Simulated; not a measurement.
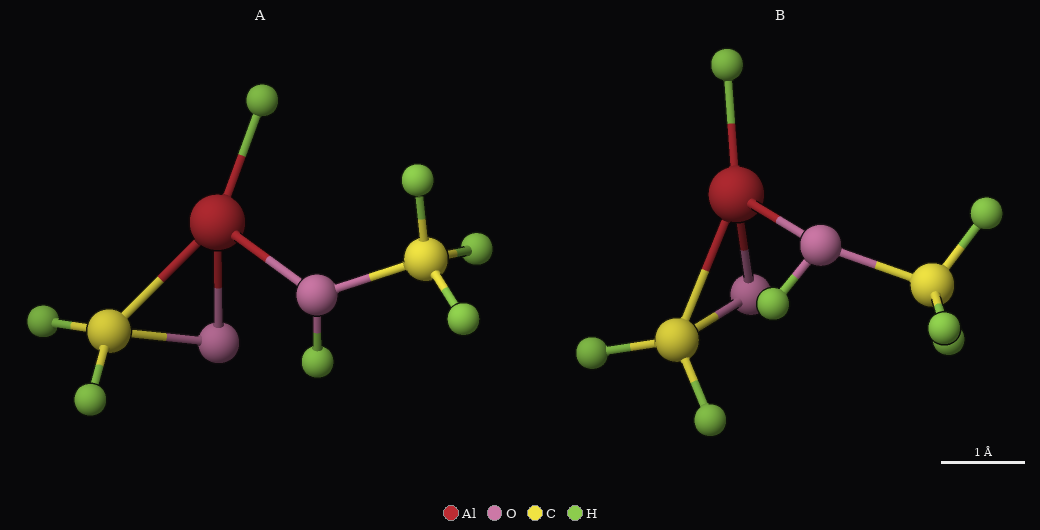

Two geometries of C2H7AlO2 (started from a transition state, displaced along its imaginary mode), drawn at one scale. One is the start of a relaxation, the other its converged end. A ball-and-stick model, seen at a tilt.

Computed with an electronic-structure code, RKS PBE0-D4/def2-TZVP. Set-up: force threshold 0.005 eV/Å; at most 200 steps.

### Which geometry has the lower energy?

Structure A is the relaxed one. An H atom moves most after the best rigid fit: 1.26 Å. By element the largest moves are H 1.26 Å, O 0.69 Å, C 0.59 Å, Al 0.35 Å. Near-neighbour distances that change, for instance: H–O 0.916 → 0.980 Å, Al–O 1.723 → 1.755 Å, Al–O 1.926 → 1.952 Å, Al–C 1.913 → 1.890 Å. Bond angles that change, for instance: O–Al–O 105.8° → 88.8°, O–Al–C 88.4° → 103.2°, Al–O–H 81.9° → 90.8°. Among other motions, torsion angles change about Al–O by about 70°. After 34 accepted moves (37 points after the start) the energy has fallen by 37.9 kJ/mol. The largest force component goes from 4.1 to 0.0036 eV/Å. The line search rejected the trial steps at points 5, 7, 28 of the run, counted from 0. Cost: 54 s on 8 threads of Arm Neoverse V2, with other jobs on the host.
